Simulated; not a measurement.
# ClGaH3NO···H2S: what the fields show

```xyz
10

Ga    0.0380    0.1269    0.1230
N    -0.0333   -0.0094    2.0119
H    -0.9208    0.2356    2.4446
H     0.7147    0.4871    2.4913
Cl    1.8463    0.7605   -0.8149
O    -1.3749   -0.1473   -0.9171
H    -2.1730   -0.3993   -0.4409
S     0.7746   -3.1745    0.8690
H    -0.5308   -3.4546    0.6730
H     0.4794   -2.1986    1.8030
```

Not at a stationary point (largest force 1.1 eV/Å).

Method: RKS PBE0/def2-SVP.

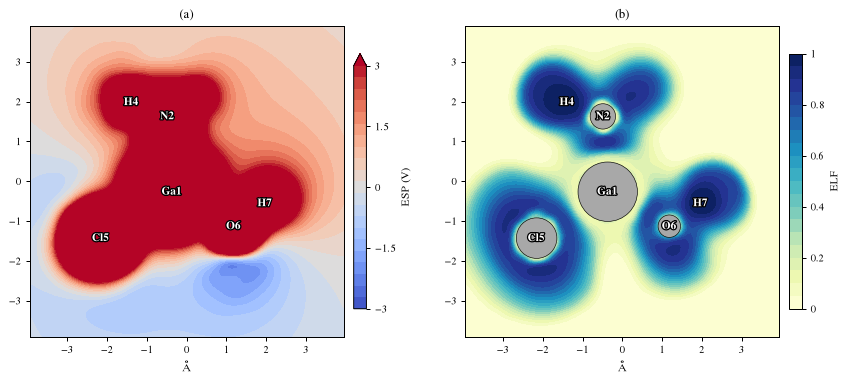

Figure 1. (a) electrostatic potential; (b) electron localisation function on the plane of atoms N2, Ga1 and Cl5. Grey discs cover the atomic cores in the ELF map.

### What do the fields say about this system?

- The section cuts through Ga, N, H, Cl and O sites.
- Ga–O (1.78 Å): the ELF peaks at about 0.85 in the valence shell of O, 0.6 Å from its nucleus, and is about 0.25 at the midpoint.
- Ga–N (1.90 Å): the ELF peaks at about 0.85 in the valence shell of N, 0.7 Å from its nucleus, and is about 0.35 at the midpoint.
- Ga–Cl (2.13 Å): the ELF peaks at about 0.85 in the valence shell of Cl, 0.8 Å from its nucleus, and is about 0.55 at the midpoint.
- O–H (0.96 Å): the ELF climbs to about 1 towards the hydrogen, as it does in any bond to H (an ordinary covalent bond to hydrogen).
- N–H (1.02 Å): the ELF climbs to about 1 towards the hydrogen; an ordinary covalent bond to hydrogen.
- The ELF also peaks beside Cl5 and O6, away from the bonds: lone-pair regions.
- Outside the dense part of the complex the potential is most negative (−2.1 V) near O6.

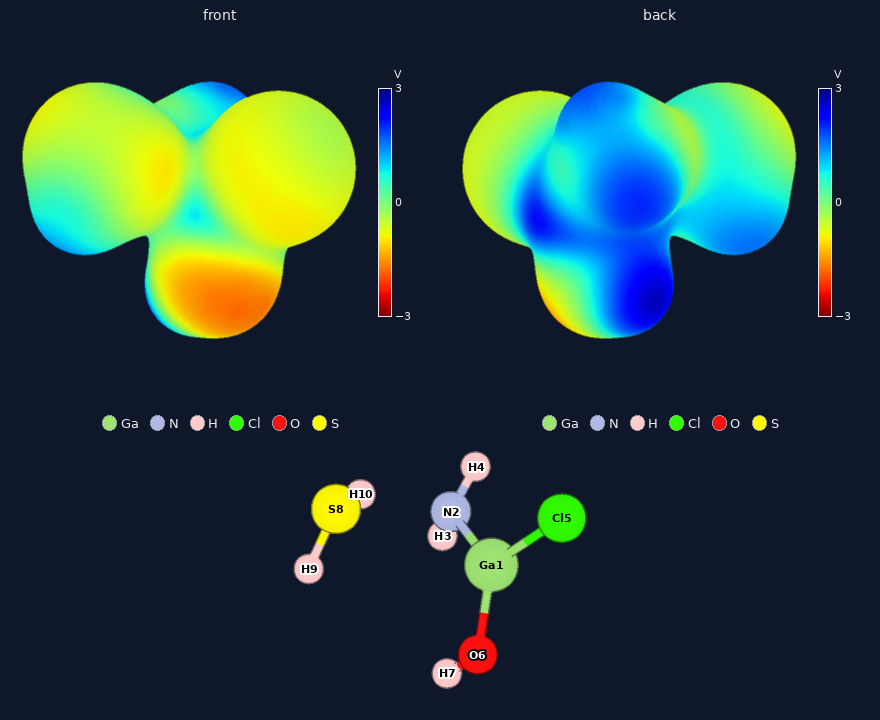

Figure 2. The molecular electrostatic potential painted on the density surface at 0.002 e/bohr³, seen from the front and from behind; red is negative and blue positive. The bare structure is drawn below in the same view.

### Which sites attract a positive test charge, and which a negative one?

A positive charge is drawn to the negative regions and a negative charge to the positive ones. The most negative region (about −1.7 V, or −39 kcal/mol for a unit charge) lies over O6, the most positive (about +2.5 V, or +58 kcal/mol for a unit charge) over H7. O6 is a likely acceptor of a hydrogen bond.

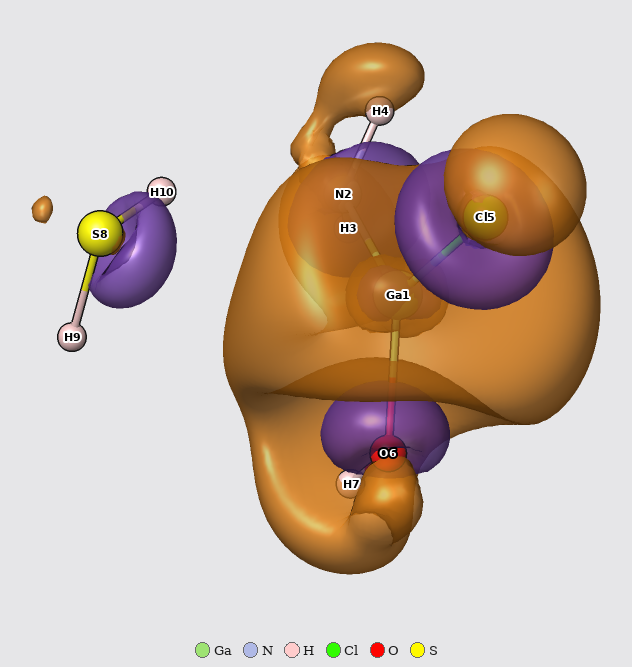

Figure 3. One frontier orbital at ±0.08 Å⁻³ᐟ² (orange and purple are the two phases), seen at a tilt.

### Which orbital is it: HOMO or LUMO?

The LUMO, at −0.63 eV. It lies mainly on Ga1 (about 40 %), Cl5 (about 15 %), N2 (about 15 %), O6 (about 10 %) and H7 (about 5 %).

Timing: the PBE0/def2-SVP relaxation behind this (10 atoms in its input) needed 26 s of wall time on 4 threads of Intel Xeon Platinum 8488C (Sapphire Rapids), with a peak memory of 0.35 GiB. Launch command: `dft run input.yaml --threads 4 --pin off --max-ram 5120MiB --backend cpu --events-out ev --progress --plain --runs-dir out`. The host was shared, and the program was a development build.
